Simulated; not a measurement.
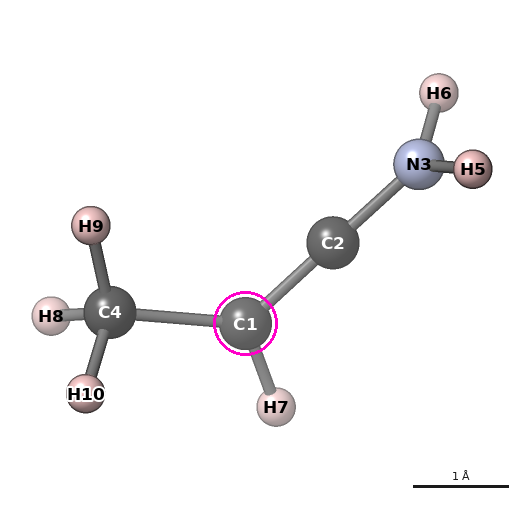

Orthographic view. Depth is shown by fading: the farther an atom, the more it takes the colour of the background. The species has charge +1 and is a spin singlet. The geometry was computed by an optimisation with PBE0-D4/def2-TZVP. No frequency run is at hand to confirm it as a minimum.

**Name the neighbours of the circled atom.**

The circled atom is C1; it is bonded to C2, C4, H7.

**Of C4 and H8, which is nearer the viewer?**

C4; the bond to H8 points away from the viewer, so it looks shorter than its 1.09 Å.

**What is the shortest path along bonds from the circled atom to H6?**

C1–C2–N3–H6, 3 bonds; through space the two are 3.19 Å apart.

Cost: the PBE0-D4/def2-TZVP run behind this (10 atoms in its input) took 21 s on 2 threads of Arm Neoverse V1. The host was shared, and the program was a development build.
